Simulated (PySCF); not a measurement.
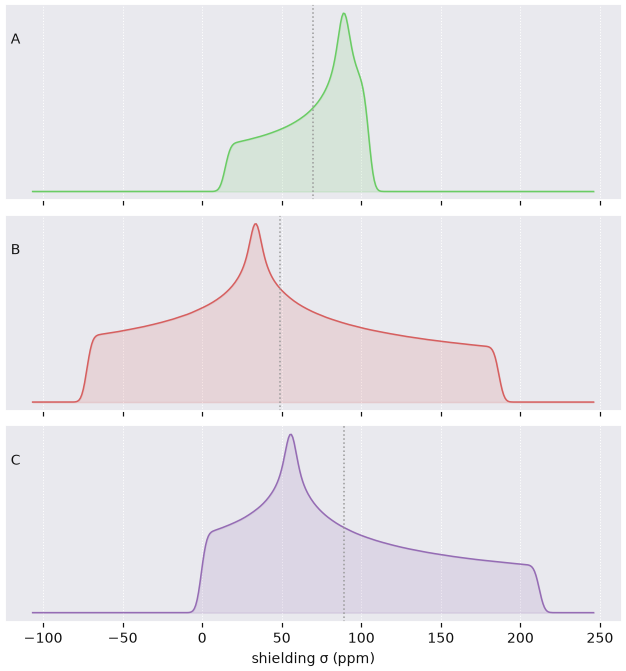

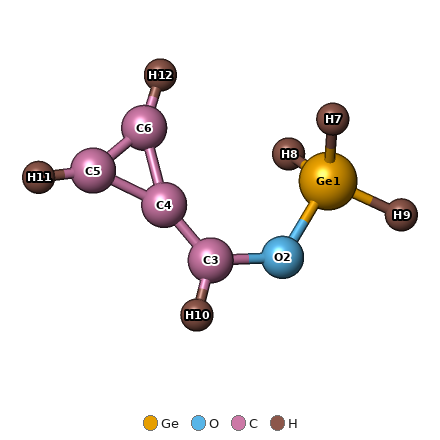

Static powder patterns (¹³C) from GIAO shielding tensors of C₄H₆GeO, SMILES [GeH3][O]C=C1C=C1, singlet, PBE0/pcSseg-1 in PySCF, at a GFN2-xTB geometry (no frequency check); absolute shielding, one fixed geometry of the isolated molecule without any motion, no dipolar terms. The dotted line is the isotropic value; skew is 3(σiso − σ22)/span.

**The panels belong to C3, C4 and C6. Which is which?**

panel A: C3, σ11, σ22, σ33 = 14, 89, 105 ppm, isotropic 69, span 90 ppm, skew −0.65; panel B: C6, σ11, σ22, σ33 = −72, 34, 186 ppm, isotropic 49, span 259 ppm, skew 0.18; panel C: C4, σ11, σ22, σ33 = −1, 56, 212 ppm, isotropic 89, span 212 ppm, skew 0.47.

Known limits of this run: the tight-binding geometry is rougher than a DFT one and adds to the error; relativity, spin-orbit coupling included, is left out, which matters for Ge nuclei and their neighbours; one conformer of a flexible molecule.

Cost: the PBE0/pcSseg-1 NMR shielding run behind this (12 atoms in its input) needed 20 s on one thread of Arm Neoverse V2, with a peak memory of 0.75 GiB. The host was shared with other jobs, which can slow a run.
